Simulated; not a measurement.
**Phonons of TiO2 (Rutile, P4_2/mnm) against volume**

Aim: how do the optical modes of TiO2 (Rutile, P4_2/mnm) move with volume?

Main program and level: unnamed code; DFT PBE, scalar-relativistic, plane waves, PAW; PAW set soft_1.

### Step 1. Starting point

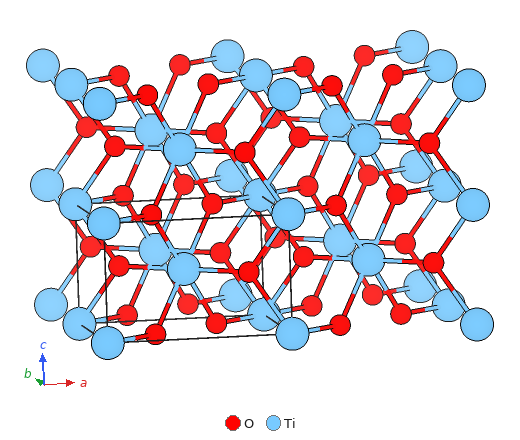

The starting structure, seen slightly off an axis (oxygen red, titanium blue). 2×2×2 cells are drawn. Some periodic images of atoms are drawn too.

Structure file:

```cif
data_structure
_symmetry_space_group_name_H-M 'P 1'
_symmetry_Int_Tables_number 1
_cell_length_a 4.5922
_cell_length_b 4.5922
_cell_length_c 2.9574
_cell_angle_alpha 90.000
_cell_angle_beta 90.000
_cell_angle_gamma 90.000
_cell_volume 62.37
loop_
_atom_site_label
_atom_site_type_symbol
_atom_site_fract_x
_atom_site_fract_y
_atom_site_fract_z
_atom_site_occupancy
O1 O 0.30496 0.30496 0.00000 1
O2 O 0.19504 0.80496 0.50000 1
O3 O 0.69504 0.69504 0.00000 1
O4 O 0.80496 0.19504 0.50000 1
Ti5 Ti 0.00000 0.00000 0.00000 1
Ti6 Ti 0.50000 0.50000 0.50000 1
```

### Step 2. Relaxation

Harmonic phonons are second derivatives at a point where the forces vanish, and they are wanted at zero stress, so atoms and cell are relaxed first.

The input, input.yaml:

```yaml
crystal:
  lattice:
    - [4.5922, 0.0, 0.0]
    - [0.0, 4.5922, 0.0]
    - [0.0, 0.0, 2.9574]
  atoms:
    - { symbol: O, position: [0.30496, 0.30496, 0.0] }
    - { symbol: O, position: [0.19504, 0.80496, 0.5] }
    - { symbol: O, position: [0.69504, 0.69504, 0.0] }
    - { symbol: O, position: [0.80496, 0.19504, 0.5] }
    - { symbol: Ti, position: [0.0, 0.0, 0.0] }
    - { symbol: Ti, position: [0.5, 0.5, 0.5] }
kpoints:
  mp_grid: { grid: [6, 6, 10] }
hamiltonian:
  xc: pbe
  pseudopotentials: { kind: paw, paw: { folder: soft_1 } }
scf:
  occupations: { method: gaussian, width: 0.02 }
output:
  forces: true
  stress: true
  eigenvalues: true
  write_density: true
  write_potential: true
  elf: true
  volumetric_format: npy
relax:
  adjacent_minimum: "off"
  f_tol: 0.005
  max_steps: 80
  cell: { stress_tol: 0.05 }
```

Command:

```
$ dft run input.yaml --threads 4 --pin off --max-ram 16384MiB --backend cpu --events-out ev --progress --plain --runs-dir out
```

Numbers of over 12 decimals in the logs are rounded to 6 here.

What it wrote:

```text
Engine: dft, x86_64-unknown-linux-gnu
Pseudopotentials: kind: paw
Pseudopotential: O, paw, valence charge 6, recommended cutoff 420 eV (normal), soft_1/O.paw
Pseudopotential: Ti, paw, valence charge 12, recommended cutoff 420 eV (normal), soft_1/Ti.paw
Functional definition: PBE
  parameter kappa = 0.804
  parameter beta = 0.066725
  exchange = pbe_x(kappa = kappa, mu = beta*pi^2/3)
  correlation = pbe_c(beta = beta)
Crystal: 6 atoms, lattice volume = 62.367 Å³
Basis set: ecut = 420 eV, 1217 PW (Γ), exchange–correlation on 64×64×40 points (8 copies of the dense FFT grid, shifted against one another)
Bands: 30, of which v1, the nominal top of the filled ones, is band 24 counted from 1 (23 counted from 0)
Symmetry: 16 space group operations
Space group: P42/mnm (ITA 136), of the structure as read, at distance tolerance 4.0e-5 Å
k-points: 60 of 360
Non-local potential: O, projectors of the file, l = 0: 2, l = 1: 2, l = 2: 1
Non-local potential: Ti, projectors of the file, l = 0: 3, l = 1: 2, l = 2: 3, l = 3: 1
PAW form: soft (Blöchl's): semilocal exchange-correlation on the pseudo side does not see the compensation charge
PAW one-centre angular grid: O, 110 points (default); XC on 64 Gauss nodes
PAW one-centre angular grid: Ti, 590 points (default); XC on 64 Gauss nodes
Initial density: superposition of atomic densities (chi_scale 0.1, normalization cell, long waves kept (reshape's long-wave potential 0.00 eV rms))
Initial wavefunctions: pseudopotential atomic-orbital guess
Functional: x = pbe(κ = 0.804, μ = 0.219515), c = pbe(β = 0.066725)
SCF iter   1: F=—  HF=-7277.523367 eV  |F-HF|=—  |Δ(HF+E_count)|=         —  Δρ=6.57e-2  dr2=2.62e0  ethr=3.10e-3  ⟨swp⟩=5.6  Hψ=6201  notcnv=0
preconditioner: auto → Resta (q_TF=auto, 2.612 Å⁻¹)  ε∞=8.5  [insulator: Δε(μ)=2.159 eV  Ē_g=9.709 eV  σ=0.020 eV  W_gap=1.00  n_scr=18 (ndim 8)  ℏωp=26.6 eV  f_vac=0.000  D(μ)=0.00/eV (n_scr^D=0)  ε∞_Penn≈8.5]
SCF iter   2: F=—  HF=-7277.302735 eV  |F-HF|=—  |Δ(HF+E_count)|=   2.21e-1  Δρ=3.44e-2  dr2=6.94e-1  ethr=3.10e-3  ⟨swp⟩=3.0  Hψ=3466  notcnv=0  defer=92
SCF iter   3: F=—  HF=-7277.281744 eV  |F-HF|=—  |Δ(HF+E_count)|=   2.10e-2  Δρ=8.18e-3  dr2=4.74e-2  ethr=1.45e-3  ⟨swp⟩=2.7  Hψ=2894  notcnv=0  defer=92
SCF iter   4: F=—  HF=-7277.291482 eV  |F-HF|=—  |Δ(HF+E_count)|=   9.74e-3  Δρ=1.96e-3  dr2=2.94e-3  ethr=9.88e-5  ⟨swp⟩=2.0  Hψ=2951  notcnv=0  defer=92
SCF iter   5: F=—  HF=-7277.293478 eV  |F-HF|=—  |Δ(HF+E_count)|=   2.00e-3  Δρ=3.62e-4  dr2=8.57e-5  ethr=6.12e-6  ⟨swp⟩=2.0  Hψ=2693  notcnv=0  defer=92
SCF iter   6: F=—  HF=-7277.293605 eV  |F-HF|=—  |Δ(HF+E_count)|=   1.27e-4  Δρ=1.01e-4  dr2=6.54e-6  ethr=1.79e-7  ⟨swp⟩=2.1  Hψ=2773  notcnv=0  defer=92
SCF iter   7: F=—  HF=-7277.293612 eV  |F-HF|=—  |Δ(HF+E_count)|=   6.78e-6  Δρ=2.81e-5  dr2=4.91e-7  ethr=1.36e-8  ⟨swp⟩=2.0  Hψ=2497  notcnv=0  defer=92
SCF iter   8: F=-7277.293613 eV  HF=-7277.293613 eV  |F-HF|=1.21e-8  |Δ(HF+E_count)|=   4.79e-7  Δρ=5.54e-6  dr2=1.28e-8  ethr=2.08e-10  ⟨swp⟩=12.5  Hψ=12282  notcnv=0
SCF 1 converged in 8 iterations: F = -7277.293613 eV  dr2 = 1.28e-8
  greatest PAW one-centre occupation: 0.999 electrons in one spin orbital (limit 2), on the Ti atom at site 5 (counted from 0), in its partial waves of l = 0
relax step   1: F+E_penalty+E_count = -7277.29361272 eV  Δ(F+E_penalty+E_count) = +0.000e0 eV  max|allowed force component| = 7.111e-2 eV/Å  Δτ_max = 0.0000 Å  P = +5.394 GPa  Ω = 62.367 Å³  (8 SCF iters, dr2 threshold 1.00e-7 eV, accepted)
Crystal: 6 atoms, lattice volume = 63.395 Å³
Basis set: ecut = 420 eV, 1241 PW (Γ), exchange–correlation on 64×64×40 points (8 copies of the dense FFT grid, shifted against one another)
Initial density: handed on by an earlier stage of this run
Initial wavefunctions: those handed on with the density
iter 1 solved again at ethr=1.52e-5 eV; its pass at ethr=3.10e-3 eV (dr2=7.28e-3 eV) is discarded
SCF iter   1: F=—  HF=-7277.315069 eV  |F-HF|=—  |Δ(HF+E_count)|=         —  Δρ=3.77e-3  dr2=7.51e-3  ethr=1.52e-5  ⟨swp⟩=1.1  Hψ=9860  notcnv=0
preconditioner: auto → Resta (q_TF=auto, 2.605 Å⁻¹)  ε∞=9.0  [insulator: Δε(μ)=1.827 eV  Ē_g=9.326 eV  σ=0.020 eV  W_gap=1.00  n_scr=18 (ndim 8)  ℏωp=26.4 eV  f_vac=0.027  D(μ)=0.00/eV (n_scr^D=0)  ε∞_Penn≈9.0]
SCF iter   2: F=—  HF=-7277.313931 eV  |F-HF|=—  |Δ(HF+E_count)|=   1.14e-3  Δρ=1.91e-3  dr2=2.38e-3  ethr=1.52e-5  ⟨swp⟩=2.0  Hψ=3120  notcnv=0
SCF iter   3: F=—  HF=-7277.313628 eV  |F-HF|=—  |Δ(HF+E_count)|=   3.03e-4  Δρ=6.92e-4  dr2=3.71e-4  ethr=4.96e-6  ⟨swp⟩=2.0  Hψ=2842  notcnv=0
SCF iter   4: F=—  HF=-7277.313705 eV  |F-HF|=—  |Δ(HF+E_count)|=   7.67e-5  Δρ=2.07e-4  dr2=3.99e-5  ethr=7.73e-7  ⟨swp⟩=2.1  Hψ=2648  notcnv=0
SCF iter   5: F=—  HF=-7277.313719 eV  |F-HF|=—  |Δ(HF+E_count)|=   1.42e-5  Δρ=4.72e-5  dr2=1.48e-6  ethr=8.32e-8  ⟨swp⟩=2.0  Hψ=2632  notcnv=0
SCF iter   6: F=-7277.313721 eV  HF=-7277.313721 eV  |F-HF|=2.56e-8  |Δ(HF+E_count)|=   1.48e-6  Δρ=1.18e-5  dr2=1.09e-7  ethr=1.25e-9  ⟨swp⟩=9.1  Hψ=12197  notcnv=0
SCF 2 converged in 6 iterations: F = -7277.313721 eV  dr2 = 1.09e-7
  greatest PAW one-centre occupation: 0.999 electrons in one spin orbital (limit 2), on the Ti atom at site 4 (counted from 0), in its partial waves of l = 0
relax step   2: F+E_penalty+E_count = -7277.31372079 eV  Δ(F+E_penalty+E_count) = -2.011e-2 eV  max|allowed force component| = 3.071e-2 eV/Å  Δτ_max = 0.0033 Å  P = +1.468 GPa  Ω = 63.395 Å³  energy of the carried Pulay correction = -2.782e-3 eV  (6 SCF iters, dr2 threshold 6.00e-7 eV, accepted)
Crystal: 6 atoms, lattice volume = 63.829 Å³
iter 1 solved again at ethr=2.28e-6 eV; its pass at ethr=3.10e-3 eV (dr2=1.10e-3 eV) is discarded
SCF iter   1: F=—  HF=-7277.314887 eV  |F-HF|=—  |Δ(HF+E_count)|=         —  Δρ=1.35e-3  dr2=9.48e-4  ethr=2.28e-6  ⟨swp⟩=2.5  Hψ=9520  notcnv=0
preconditioner: auto → Resta (q_TF=auto, 2.602 Å⁻¹)  ε∞=9.0  [insulator: Δε(μ)=1.843 eV  Ē_g=9.298 eV  σ=0.020 eV  W_gap=1.00  n_scr=18 (ndim 8)  ℏωp=26.3 eV  f_vac=0.026  D(μ)=0.00/eV (n_scr^D=0)  ε∞_Penn≈9.0]
SCF iter   2: F=—  HF=-7277.314748 eV  |F-HF|=—  |Δ(HF+E_count)|=   1.39e-4  Δρ=6.83e-4  dr2=3.10e-4  ethr=1.97e-6  ⟨swp⟩=2.0  Hψ=2760  notcnv=0
SCF iter   3: F=—  HF=-7277.314809 eV  |F-HF|=—  |Δ(HF+E_count)|=   6.06e-5  Δρ=2.64e-4  dr2=5.04e-5  ethr=6.47e-7  ⟨swp⟩=2.0  Hψ=2226  notcnv=0
SCF iter   4: F=—  HF=-7277.314809 eV  |F-HF|=—  |Δ(HF+E_count)|=   9.34e-8  Δρ=8.37e-5  dr2=5.96e-6  ethr=1.05e-7  ⟨swp⟩=2.6  Hψ=2765  notcnv=0
SCF iter   5: F=-7277.314811 eV  HF=-7277.314811 eV  |F-HF|=2.23e-7  |Δ(HF+E_count)|=   2.55e-6  Δρ=1.95e-5  dr2=2.69e-7  ethr=1.25e-9  ⟨swp⟩=6.3  Hψ=11281  notcnv=0
SCF 3 converged in 5 iterations: F = -7277.314811 eV  dr2 = 2.69e-7
relax step   3: F+E_penalty+E_count = -7277.31481128 eV  Δ(F+E_penalty+E_count) = -1.090e-3 eV  max|allowed force component| = 1.649e-2 eV/Å  Δτ_max = 0.0028 Å  P = -0.045 GPa  Ω = 63.829 Å³  energy of the carried Pulay correction = -3.941e-3 eV  (5 SCF iters, dr2 threshold 6.00e-7 eV, accepted)
[...]
relax step   4: F+E_penalty+E_count = -7277.31488173 eV  Δ(F+E_penalty+E_count) = -7.045e-5 eV  max|allowed force component| = 1.426e-2 eV/Å  Δτ_max = 0.0003 Å  P = -0.064 GPa  Ω = 63.851 Å³  energy of the carried Pulay correction = -4.001e-3 eV  (4 SCF iters, dr2 threshold 3.64e-7 eV, accepted)
[...]
relax step   5: F+E_penalty+E_count = -7277.31492777 eV  Δ(F+E_penalty+E_count) = -4.604e-5 eV  max|allowed force component| = 8.967e-5 eV/Å  Δτ_max = 0.0011 Å  P = +0.000 GPa  Ω = 63.859 Å³  energy of the carried Pulay correction = -4.021e-3 eV  (5 SCF iters, dr2 threshold 1.03e-7 eV, accepted)
[...]
relax step   6: F+E_penalty+E_count = -7277.31973164 eV  Δ(F+E_penalty+E_count) = -4.804e-3 eV  max|allowed force component| = 6.390e-5 eV/Å  Δτ_max = 0.0000 Å  P = +0.137 GPa  Ω = 63.859 Å³  stress off target by 1.66e-1 GPa  SCF on the basis re-selected at this cell (its energy is not comparable with the rows above)  (6 SCF iters)
[...]
relax step   7: F+E_penalty+E_count = -7277.31963222 eV  Δ(F+E_penalty+E_count) = +9.942e-5 eV  max|allowed force component| = 9.372e-7 eV/Å  Δτ_max = 0.0002 Å  P = +0.004 GPa  Ω = 63.904 Å³  energy of the carried Pulay correction = -1.251e-4 eV  (4 SCF iters, dr2 threshold 6.88e-8 eV, accepted)
iter 1 solved again at ethr=6.39e-8 eV; its pass at ethr=3.10e-3 eV (dr2=3.07e-5 eV) is discarded
SCF iter   1: F=—  HF=-7277.319667 eV  |F-HF|=—  |Δ(HF+E_count)|=         —  Δρ=1.10e-5  dr2=5.87e-8  ethr=6.39e-8  ⟨swp⟩=3.3  Hψ=11427  notcnv=0
preconditioner: auto → Resta (q_TF=auto, 2.601 Å⁻¹)  ε∞=9.0  [insulator: Δε(μ)=1.864 eV  Ē_g=9.304 eV  σ=0.020 eV  W_gap=1.00  n_scr=18 (ndim 8)  ℏωp=26.3 eV  f_vac=0.025  D(μ)=0.00/eV (n_scr^D=0)  ε∞_Penn≈9.0]
SCF iter   2: F=—  HF=-7277.319758 eV  |F-HF|=—  |Δ(HF+E_count)|=   9.10e-5  Δρ=7.35e-6  dr2=2.66e-8  ethr=1.22e-10  ⟨swp⟩=2.2  Hψ=3251  notcnv=0
SCF iter   3: F=—  HF=-7277.319758 eV  |F-HF|=—  |Δ(HF+E_count)|=   1.92e-8  Δρ=6.52e-6  dr2=2.58e-8  ethr=5.54e-11  ⟨swp⟩=2.1  Hψ=2632  notcnv=0
SCF iter   4: F=—  HF=-7277.319758 eV  |F-HF|=—  |Δ(HF+E_count)|=   1.30e-9  Δρ=1.36e-6  dr2=7.05e-10  ethr=5.38e-11  ⟨swp⟩=2.1  Hψ=2468  notcnv=0
SCF iter   5: F=—  HF=-7277.319758 eV  |F-HF|=—  |Δ(HF+E_count)|=  4.27e-10  Δρ=7.77e-7  dr2=1.96e-10  ethr=1.47e-12  ⟨swp⟩=2.2  Hψ=2640  notcnv=0
SCF iter   6: F=-7277.319758 eV  HF=-7277.319758 eV  |F-HF|=4.55e-12  |Δ(HF+E_count)|=  1.97e-10  Δρ=1.13e-7  dr2=1.01e-11  ethr=1.00e-12  ⟨swp⟩=5.8  Hψ=7480  notcnv=0
SCF 8 converged in 6 iterations: F = -7277.319758 eV  dr2 = 1.01e-11
relax step   8: F+E_penalty+E_count = -7277.31975821 eV  Δ(F+E_penalty+E_count) = -1.260e-4 eV  max|allowed force component| = 1.327e-5 eV/Å  Δτ_max = 0.0000 Å  P = +0.005 GPa  Ω = 63.904 Å³  stress off target by 7.48e-3 GPa  SCF on the basis re-selected at this cell (its energy is not comparable with the rows above)  (6 SCF iters)
basis re-selected at this cell: Δ(F+E_penalty+E_count) = -1.260e-4 eV, ΔP = +0.001 GPa vs the last step (what re-selecting the basis moved, of the pressure what is left beyond the Pulay correction that the steps carried, after the strain that the cell walked since its last selection, with what the two solves' SCF thresholds leave and, on support functions, any second-order correction that the steps lacked; it is no m [...]
SCF converged after 6 iterations
Free energy (F): -7277.319758 eV
Harris-Foulkes:  -7277.319758 eV  (|F-HF|=4.55e-12)
Internal energy: -7277.319758 eV  (E = F + TS)
E sigma→0 (E₀):  -7277.319758 eV
Fermi energy:    9.613880 eV
--- Per-component energies (eV) ---
  E_band       = -410.526467
  E_kinetic    = 1229.526578
  E_local      = -3238.572703  (includes V_loc(G=0)·N_el)
  E_nonlocal   = 322.467533
  E_hartree    = 1222.853643
  E_xc         = -519.999314
  E_vxc        = -658.052123  (∫ρ·V_xc dr)
  E_paw        = -2729.333062  (= ΣΔE_a)
  E_vpaw       = -511.606082  (= ΣTr[D̂ρ^β])
  E_aug_tail   = 0.002983  (compensation charges beyond the density's cutoff)
  E_ewald      = -3564.265416
  E_smearing   = -0.000000  (= −TS)
  E_closure    = 0.000000  (closes the sum)
  Σ components = -7277.319758   (vs F -7277.319758, Δ=0.00e0)
--- Forces (eV/Å), atoms counted from 1 ---
  atom   1  O     -0.00001327    -0.00001327     0.00000000
  atom   2  O      0.00001327    -0.00001327     0.00000000
  atom   3  O      0.00001327     0.00001327     0.00000000
  atom   4  O     -0.00001327     0.00001327     0.00000000
  atom   5  Ti    -0.00000000     0.00000000     0.00000000
  atom   6  Ti     0.00000000     0.00000000     0.00000000
  max |Σ_I F_I| component: 1.73e-18 eV/Å
--- Stress (GPa, compression-positive) ---
        0.007477       0.000000       0.000000
        0.000000       0.007477       0.000000
        0.000000       0.000000       0.000109
  P = ⅓ Tr σ = 0.0050 GPa (0.050 kbar)
--- Band table (eV; the first three rows and the last of 60) ---
  k-point 0: bands = [... 20 lower, 8.0294, 8.2635, 8.2635, 8.6821, 10.5457, 10.8298, 11.0981, 11.1742, ... 2 higher]
  k-point 1: bands = [... 20 lower, 7.6091, 8.0659, 8.0659, 8.6453, 10.7945, 10.9272, 11.0259, 11.2989, ... 2 higher]
  k-point 2: bands = [... 20 lower, 6.7814, 7.5614, 7.5614, 8.4659, 10.9040, 11.1141, 11.2610, 11.6011, ... 2 higher]
  k-point 59: bands = [... 20 lower, 7.4781, 7.4781, 8.0188, 8.0188, 11.2419, 11.2419, 11.8546, 11.8546, ... 2 higher]
--- Relaxed structure (6 steps of the walk, 6 accepted, 2 SCFs on fresh bases) ---
  F+E_penalty+E_count = -7277.31975821 eV   max|allowed force component| = 1.327e-5 eV/Å   (the final SCF, on the basis selected at the relaxed cell)
  cell:  # Å, volume = 63.9042 Å³
    - [4.643530, 0, 0.0]
    - [0, 4.643530, 0.0]
    - [0.0, 0.0, 2.963689]
  atoms:
    - { symbol: O, position: [0.305120, 0.305120, 0.0] }
    - { symbol: O, position: [0.194880, 0.805120, 0.5] }
    - { symbol: O, position: [0.694880, 0.694880, 0.0] }
    - { symbol: O, position: [0.805120, 0.194880, 0.5] }
    - { symbol: Ti, position: [0, 0, 0.0] }
    - { symbol: Ti, position: [0.5, 0.5, 0.5] }
```

Elapsed: 4.4 s, on 4 threads of AMD EPYC 9R45, shared host; peak memory 0.58 GiB; 16 s of CPU time.

Relaxation path:

| step | energy less that of the first step (eV) | largest force component (eV/Å) | pressure (GPa) | volume (Å³) |
| --- | --- | --- | --- | --- |
| 1 | 0.0000 | 0.0711 | 5.39 | 62.37 |
| 2 | -0.0201 | 0.0307 | 1.47 | 63.40 |
| 3 | -0.0212 | 0.0165 | -0.05 | 63.83 |
| 4 | -0.0213 | 0.0143 | -0.06 | 63.85 |
| 5 | -0.0213 | 0.0001 | 0.00 | 63.86 |
| 6* | -0.0261 | 0.0001 | 0.14 | 63.86 |
| 7 | -0.0260 | 0.0000 | 0.00 | 63.90 |
| 8* | -0.0261 | 0.0000 | 0.01 | 63.90 |

Relaxation steps marked * repeat the geometry before them on a plane-wave basis chosen anew for their cell, so energy and pressure can jump there.

Forces are held to the 16 operations that the run works with; a distortion that breaks them can't arise in this run.

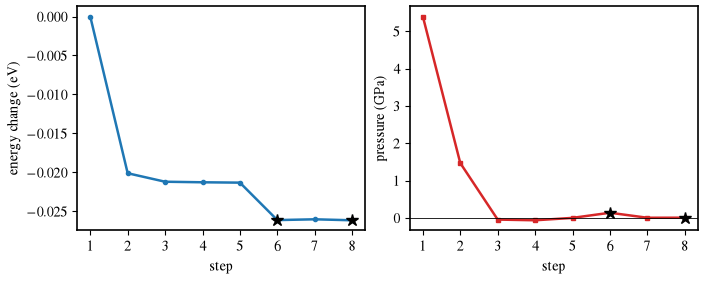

Energy and pressure along the relaxation. Stars mark steps on a basis chosen anew.

| conventional cell, symmetrised | before | after | change |
| --- | --- | --- | --- |
| a (Å) | 4.592 | 4.644 | +1.1 % |
| b (Å) | 4.592 | 4.644 | +1.1 % |
| c (Å) | 2.957 | 2.964 | +0.2 % |
| volume (Å³/atom) | 10.39 | 10.65 | +2.5 % |

The relaxed structure:

```xyz
6
Lattice="4.6435 0.0000 0.0000 0.0000 4.6435 0.0000 0.0000 0.0000 2.9637" Properties=species:S:1:pos:R:3 pbc="T T T"
O     1.4168    1.4168    0.0000
O     0.9049    3.7386    1.4818
O     3.2267    3.2267    0.0000
O     3.7386    0.9049    1.4818
Ti    0.0000    0.0000    0.0000
Ti    2.3218    2.3218    1.4818
```

This step gave:

| Quantity | Value |
| --- | --- |
| pressure | 0.005021 GPa |
| gap on the k-mesh | 1.864 eV |
| volume per atom | 10.65 Å³ |

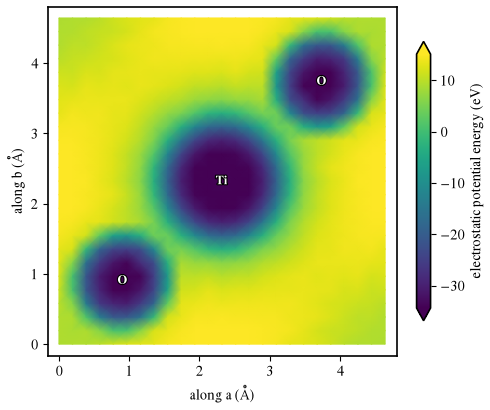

Electrostatic potential energy in the ab plane at fractional z = 0.000, with atoms of O and Ti within 0.2 Å of it. With pseudopotentials it is smooth inside the atoms' cores, unlike the true potential. The map starts off the cell's origin, so that atoms lie inside it.

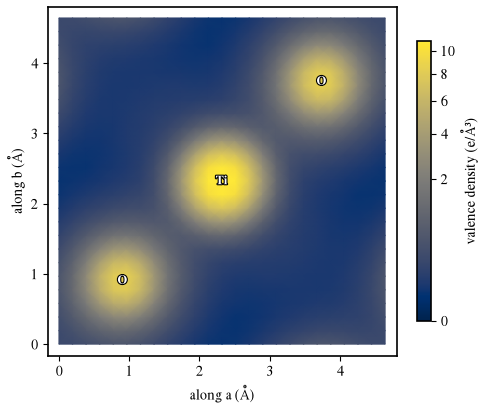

Valence density in the ab plane at fractional z = 0.000, with atoms of O and Ti within 0.2 Å of it. It is the smooth field of the valence electrons, not physical close to the nuclei. The map starts off the cell's origin, so that atoms lie inside it. The colour scale is stretched toward low values.

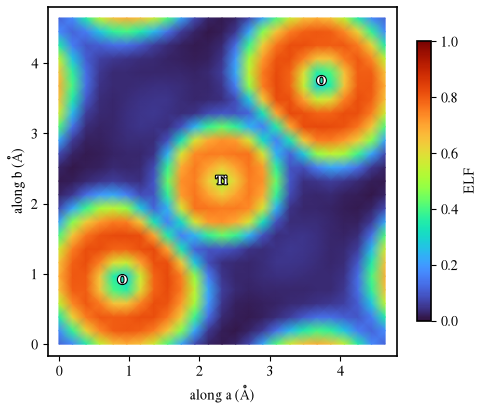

ELF in the ab plane at fractional z = 0.000, with atoms of O and Ti within 0.2 Å of it. It is the smooth field of the valence electrons, not physical close to the nuclei. The map starts off the cell's origin, so that atoms lie inside it.

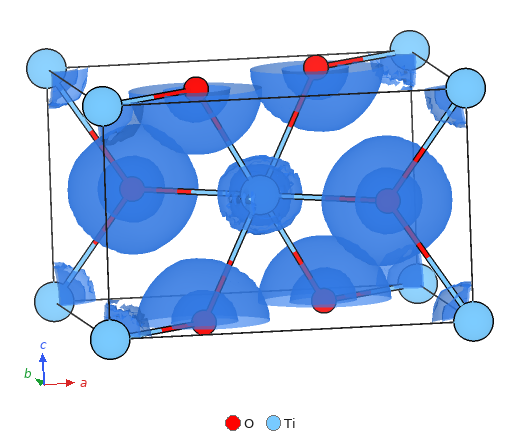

Surface of ELF = 0.75.

In this step the volume went from 10.39 to 10.65 Å³/atom.

### Step 3. Tight relaxation

Phonons need small forces and stress, so the relaxation is finished with tight tolerances on 8×8×12 k points.

The input, input.yaml:

```yaml
crystal:
  lattice:
    - [4.64353032, 0.0, 0.0]
    - [0.0, 4.64353032, 0.0]
    - [0.0, 0.0, 2.9636894479]
  atoms:
    - { symbol: O, position: [0.3051201455, 0.3051201455, 0.0] }
    - { symbol: O, position: [0.1948798545, 0.8051201455, 0.5] }
    - { symbol: O, position: [0.6948798545, 0.6948798545, 0.0] }
    - { symbol: O, position: [0.8051201455, 0.1948798545, 0.5] }
    - { symbol: Ti, position: [0.0, 0.0, 0.0] }
    - { symbol: Ti, position: [0.5, 0.5, 0.5] }
kpoints:
  mp_grid: { grid: [8, 8, 12] }
hamiltonian:
  xc: pbe
  pseudopotentials: { kind: paw, paw: { folder: soft_1 } }
scf:
  occupations: { method: fixed }
output:
  forces: true
  stress: true
  eigenvalues: true
relax:
  adjacent_minimum: "off"
  f_tol: 0.001
  max_steps: 60
  cell: { stress_tol: 0.01 }
```

What it wrote:

```text
[...]
Crystal: 6 atoms, lattice volume = 63.904 Å³
Basis set: ecut = 420 eV, 1241 PW (Γ), exchange–correlation on 64×64×40 points (8 copies of the dense FFT grid, shifted against one another)
Bands: 30, of which v1, the nominal top of the filled ones, is band 24 counted from 1 (23 counted from 0)
Symmetry: 16 space group operations
[...]
k-points: 105 of 768
[...]
cell:  # Å, volume = 63.9042 Å³
    - [4.64353032, 0.0, 0.0]
    - [0.0, 4.64353032, 0.0]
    - [0.0, 0.0, 2.9636894479]
  atoms:
    - { symbol: O, position: [0.3051201455, 0.3051201455, 0.0] }
    - { symbol: O, position: [0.1948798545, 0.805120, 0.5] }
    - { symbol: O, position: [0.6948798545, 0.6948798545, 0.0] }
    - { symbol: O, position: [0.805120, 0.1948798545, 0.5] }
    - { symbol: Ti, position: [0.0, 0.0, 0.0] }
    - { symbol: Ti, position: [0.500000, 0.500000, 0.5] }
[key lines of the parts left out:]
SCF converged after 8 iterations
Free energy (F): -7277.319715 eV
Fermi energy:    8.682076 eV
P = ⅓ Tr σ = 0.0050 GPa (0.050 kbar)
```

It took 2 s on 4 threads; peak memory 0.58 GiB.

Little changed from the start: no atom moved by 0.005 Å and no cell edge by 0.1 %.

Numbers from this step:

```yaml
pressure: 0.005002 GPa
```

The largest force component left is 0.024 meV/Å and the pressure is 0.005 GPa, within the tolerances set. The cell now holds 10.65 Å³/atom.

[end of part 1 of 3]

[Logs are printed without paths, hosts, clocks, repeated set-up lines and the standing remarks that a program may print on its own settings, such as how far it seeks lower states.]

[Hosts, paths, dates, database ids (printed as entryN), source tags and the programs' standing remarks are cut or masked in the printed files.]
